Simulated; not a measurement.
**CH$_{4}$BN···HCl: density, localisation and related maps**

The calculation's input:

```
crystal:
  periodic: [false, false, false]
  atoms:
    - {symbol: B, position_ang: [-0.853207, -1.070077, 1.009133]}
    - {symbol: Cl, position_ang: [-1.929624, 1.398209, -1.490495]}
    - {symbol: N, position_ang: [0.073899, -0.461935, 0.460546]}
    - {symbol: C, position_ang: [1.209015, 0.160891, -0.090724]}
    - {symbol: H, position_ang: [-1.317919, 0.602195, -0.669342]}
    - {symbol: H, position_ang: [-1.751915, -1.628757, 1.510430]}
    - {symbol: H, position_ang: [1.187706, 1.240071, 0.084699]}
    - {symbol: H, position_ang: [1.259264, -0.001744, -1.170946]}
    - {symbol: H, position_ang: [2.122781, -0.238853, 0.356698]}
basis:
  gaussian: {orbitals: def2-TZVPP}
hamiltonian: {xc: pbe0, dispersion: d4}
output: {orbitals: {seedname: orbitals}}
```

Run with:

```sh
dft run in.yaml --threads 4 --pin off --events-out ev --progress --plain --max-ram 9574MiB
```

The product side of a reaction path; geometry: PBE0-D4/def2-TZVP.

These are results of RKS PBE0-D4/def2-TZVPP, not measurements.

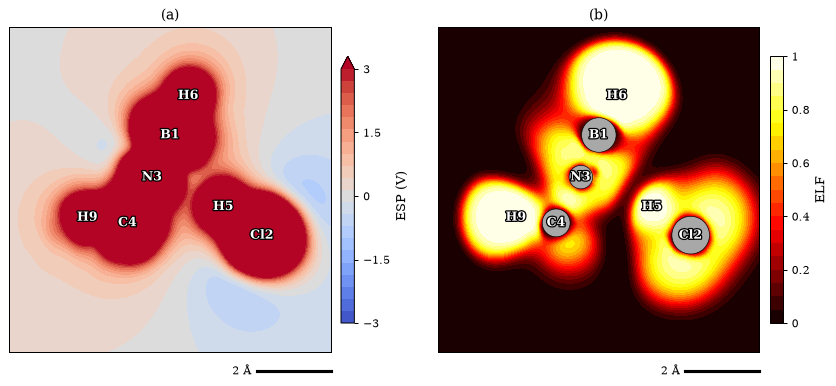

Figure 1. (a) molecular electrostatic potential; (b) ELF on the plane of atoms N3, C4 and H9. Grey discs cover the atomic cores in the ELF map.

Question: What do the fields say about this system?

Answer:
- The section cuts through B, Cl, N, C and H sites.
- N3···H5 (2.08 Å): the ELF dips to about 0.15 between them.
- B–N (1.24 Å): the ELF peaks at about 0.80 between the atoms; a polar covalent bond.
- C–N (1.41 Å): the ELF peaks at about 0.90 between the atoms, as expected for a covalent bond.
- C–H (1.09 Å): the ELF climbs to about 1 towards the hydrogen, as it does in any bond to H; an ordinary covalent bond to hydrogen.
- B–H (1.17 Å): the ELF climbs to about 1 towards the hydrogen: a covalent bond by its length.
- The ELF also peaks beside Cl2, away from the bonds: lone-pair regions.
- Outside the dense part of the complex the potential is most negative (−0.8 V) near Cl2.

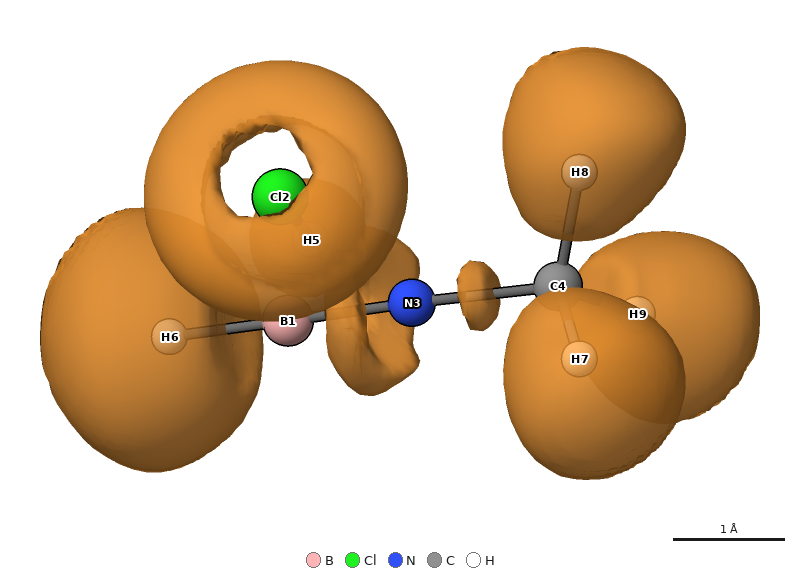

Figure 2. Isosurface of the ELF at 0.85 (orange), seen from one side. Only the valence region is drawn (cores and ρ < 0.01 e/Å³ removed).

Question: Identify the bonds, lone pairs and shells in this picture.

Answer: The surface consists of one region between bonded B–N atoms (shared pairs), one region between bonded C–N atoms (shared pairs), five regions around hydrogen nuclei and one ring or bowl of non-bonding electrons around Cl.

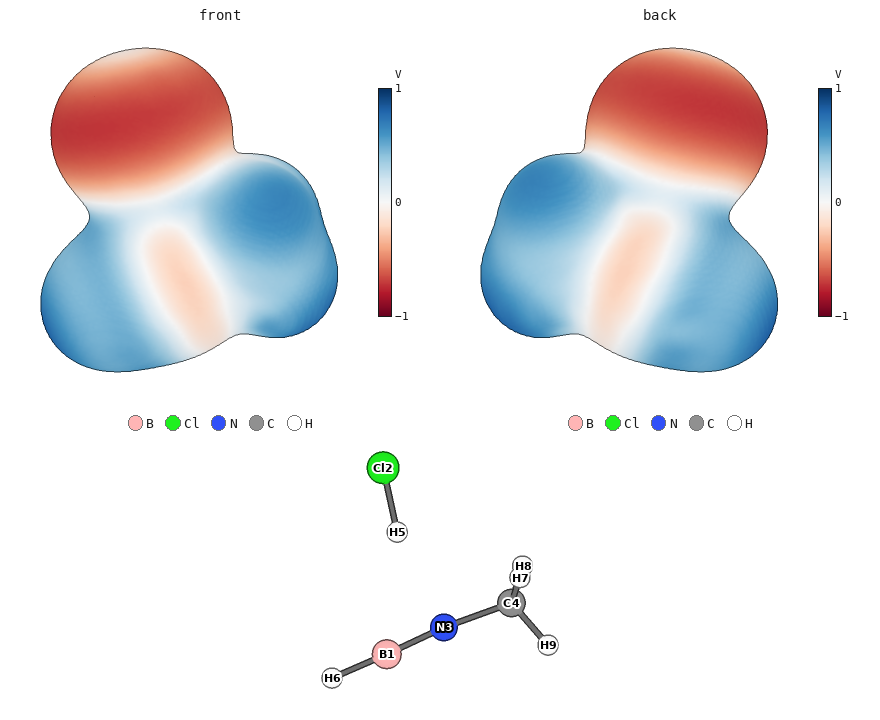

Figure 3. The electrostatic potential painted on the density surface at 0.001 e/bohr³, seen from the front and from behind; the colour scale runs from red (negative) to blue (positive). The bare structure is drawn below in the same view.

Question: Where is the surface potential most negative and most positive?

Answer: The most negative region (about −0.7 V, or −16 kcal/mol for a unit charge) lies over Cl2, the most positive (about +0.8 V, or +18 kcal/mol for a unit charge) over H6 and H9.

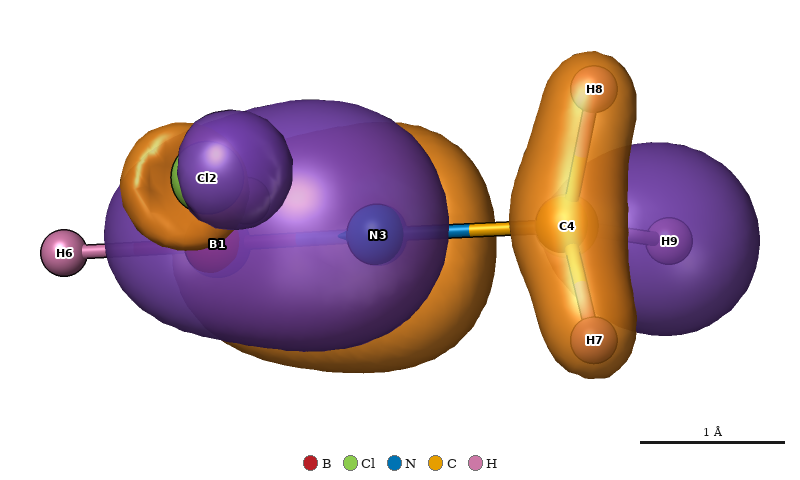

Figure 4. The HOMO−1 at ±0.15 Å⁻³ᐟ² (orange and purple are the two phases), seen from one side.

Question: What is the character of this orbital?

Answer: It lies mainly on N3 (about 45 %), B1 (about 25 %), C4 (about 10 %), H9 (about 5 %) and Cl2 (about 5 %). Its energy is −8.41 eV.

Timing: the PBE0-D4/def2-TZVPP run behind this (9 atoms in its input) took 6 s on 4 threads of Intel Xeon at 2.5 GHz. The host was shared, so the time is rough. The program was a development build.
